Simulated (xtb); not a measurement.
# C3H5FS (SMILES FC1CCS1) at GFN2-xTB

Aim: the vertical singlet–triplet gap of C3H5FS at GFN2-xTB, from 2 runs. 

The results are computed with xtb 6.7.1.

16 further runs of the same task are left out: 16 set aside as unsound or not needed.

**1. The structure to begin with**

The species is C3H5FS (10 atoms), meant as a singlet with charge 0. As SMILES, `FC1CCS1`. The shape is that of a GFN2-xTB optimisation.

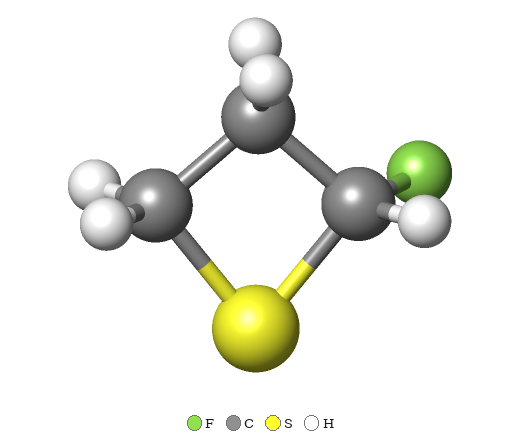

The structure, seen from a chosen angle (fluorine green, carbon grey, sulfur yellow, hydrogen white).

**2. Energy and forces at GFN2-xTB**

Input file coord:

```
$coord angs
    -1.5104300    -0.8034000    -1.3808800  F
    -1.1125000    -0.0545700    -0.3129000  C
     0.1400800    -0.6006200     0.3704100  C
     1.0414700     0.6041400     0.0865000  C
    -0.2943100     1.5156400    -0.7838100  S
    -1.9965900     0.1004000     0.3101400  H
    -0.0072300    -0.7958600     1.4313600  H
     0.4806300    -1.5155700    -0.1138500  H
     1.3774200     1.1439700     0.9677300  H
     1.8814500     0.4058600    -0.5747100  H
$end
```

The run is started by

```sh
xtb coord --json --grad -P 1 > out.txt 2> xtb.err
```

Log:

```text
* xtb version 6.7.1
[...]
          :  # basis functions                  31          :
[...]
          :  # electrons                        30          :
[...]
          :  Hamiltonian                  GFN2-xTB          :
[...]
          :  net charge                          0          :
          :  unpaired electrons                  0          :
[...]
   *** convergence criteria satisfied after 11 iterations ***
[...]
         ::                     SUMMARY                     ::
         :::::::::::::::::::::::::::::::::::::::::::::::::::::
         :: total energy             -16.929286575935 Eh    ::
         :: gradient norm              0.000954184465 Eh/a0 ::
         :: HOMO-LUMO gap              3.496710676609 eV    ::
         ::.................................................::
         :: SCC energy               -17.062589632602 Eh    ::
         :: -> isotropic ES            0.016244238678 Eh    ::
         :: -> anisotropic ES          0.000565422741 Eh    ::
         :: -> anisotropic XC          0.004472671974 Eh    ::
         :: -> dispersion             -0.005614528435 Eh    ::
         :: repulsion energy           0.133303056667 Eh    ::
         :: add. restraining           0.000000000000 Eh    ::
         :: total charge              -0.000000000000 e     ::
         :::::::::::::::::::::::::::::::::::::::::::::::::::::
[...]
        15        2.0000           -0.3780739             -10.2879 (HOMO)
        16                         -0.2495721              -6.7912 (LUMO)
[...]
     #   Z          covCN         q      C6AA      α(0)
     1   9 F        0.793    -0.231    11.564     4.017
     2   6 C        3.712     0.185    17.771     6.024
     3   6 C        4.135    -0.063    21.620     6.604
     4   6 C        3.854    -0.014    20.789     6.485
     5  16 S        2.280    -0.159   147.783    20.460
     6   1 H        0.924     0.050     2.318     2.381
     7   1 H        0.925     0.051     2.311     2.377
     8   1 H        0.925     0.067     2.119     2.277
     9   1 H        0.925     0.055     2.259     2.350
    10   1 H        0.925     0.060     2.201     2.320
[...]
molecular dipole:
                 x           y           z       tot (Debye)
 q only:        0.542      -0.162       0.872
   full:        0.568      -0.415       1.076       3.268
molecular quadrupole (traceless):
[...]
          | TOTAL ENERGY              -16.929286575935 Eh   |
          | GRADIENT NORM               0.000954184465 Eh/α |
          | HOMO-LUMO GAP               3.496710676609 eV   |
           -------------------------------------------------
[...]
```

Standard error:

```text
normal termination of xtb
```

Wall time 0.029 s (1 thread of Intel Xeon 6975P-C (Granite Rapids), shared host).

**3. The triplet, same level**

Input file xtb.inp:

```
$chrg 0
$spin 2
$end
```

Input file coord:

```
$coord
     -2.854299030419     -1.518205968524     -2.609485010973  f
     -2.102320313646     -0.103122354621     -0.591295304395  c
      0.264712835538     -1.135007304973      0.699973453823  c
      1.968093067014      1.141659140931      0.163461309780  c
     -0.556165295739      2.864144503528     -1.481186233743  s
     -3.773008283167      0.189728502912      0.586079660291  h
     -0.013662719881     -1.503957433545      2.704878385744  h
      0.908259067279     -2.864012222699     -0.215145319289  h
      2.602946558582      2.161789994788      1.828744662584  h
      3.555425217177      0.766964244941     -1.086044501084  h
$end
```

The run is started by

```sh
xtb coord -I xtb.inp --gfn 2 --grad --json > coord.out
```

Log:

```text
* xtb version 6.7.1
[...]
          :  # basis functions                  31          :
[...]
          :  # electrons                        30          :
[...]
          :  Hamiltonian                  GFN2-xTB          :
[...]
          :  net charge                          0          :
          :  unpaired electrons                  2          :
[...]
   *** convergence criteria satisfied after 11 iterations ***
[...]
         ::                     SUMMARY                     ::
         :::::::::::::::::::::::::::::::::::::::::::::::::::::
         :: total energy             -16.778320463487 Eh    ::
         :: gradient norm              0.095322487395 Eh/a0 ::
         :: HOMO-LUMO gap              1.914483694302 eV    ::
         ::.................................................::
         :: SCC energy               -16.911623520151 Eh    ::
         :: -> isotropic ES            0.014013576834 Eh    ::
         :: -> anisotropic ES         -0.000966858204 Eh    ::
         :: -> anisotropic XC          0.003510568290 Eh    ::
         :: -> dispersion             -0.005659126685 Eh    ::
         :: repulsion energy           0.133303056664 Eh    ::
         :: add. restraining           0.000000000000 Eh    ::
         :: total charge               0.000000000162 e     ::
         :::::::::::::::::::::::::::::::::::::::::::::::::::::
[...]
        16        1.0000           -0.2419478              -6.5837 (HOMO)
        17                         -0.1715918              -4.6693 (LUMO)
[...]
     #   Z          covCN         q      C6AA      α(0)
     1   9 f        0.793    -0.239    11.649     4.032
     2   6 c        3.712     0.129    18.610     6.164
     3   6 c        4.135    -0.061    21.575     6.597
     4   6 c        3.854    -0.071    21.818     6.643
     5  16 s        2.280    -0.027   142.189    20.069
     6   1 h        0.924     0.049     2.336     2.390
     7   1 h        0.925     0.035     2.512     2.478
     8   1 h        0.925     0.052     2.291     2.367
     9   1 h        0.925     0.060     2.201     2.320
    10   1 h        0.925     0.073     2.048     2.238
[...]
molecular dipole:
                 x           y           z       tot (Debye)
 q only:        0.552       0.251       0.678
   full:        0.664      -0.444       1.131       3.520
molecular quadrupole (traceless):
[...]
          | TOTAL ENERGY              -16.778320463487 Eh   |
          | GRADIENT NORM               0.095322487395 Eh/α |
          | HOMO-LUMO GAP               1.914483694302 eV   |
           -------------------------------------------------
[...]
```

Standard error:

```text
normal termination of xtb
```

Wall time 0.029 s (1 thread of Intel Xeon 6975P-C (Granite Rapids), shared host).

**4. What came out**

At GFN2-xTB:

| quantity | value |
| --- | --- |
| singlet: total energy | -16.92929 Eh |
| singlet: dipole moment | 3.27 D |
| singlet: HOMO energy | -10.29 eV |
| singlet: LUMO energy | -6.79 eV |
| singlet: HOMO–LUMO gap | 3.50 eV |
| singlet: dispersion energy | -14.74 kJ/mol |
| singlet: largest force on an atom | 0.031 eV/Å |
| singlet: mean polarisability (D4 model) | 55.3 bohr³ |
| triplet: total energy | -16.77832 Eh |
| triplet: dipole moment | 3.52 D |
| triplet: HOMO energy (partly filled) | -6.58 eV |
| triplet: LUMO energy | -4.67 eV |
| triplet: dispersion energy | -14.86 kJ/mol |
| triplet: largest force on an atom | 4.073 eV/Å |
| triplet: mean polarisability (D4 model) | 55.3 bohr³ |
| vertical energy of the triplet above the singlet | 4.108 eV |

In words: The method runs without spin polarisation, so open shells lack the exchange term that lowers high spin: such gaps come out too high and can have the wrong sign. At this shape the triplet lies 4.11 eV (95 kcal/mol) above the singlet. Mulliken charges (singlet) run from -0.23 on F1 to +0.19 on C2.
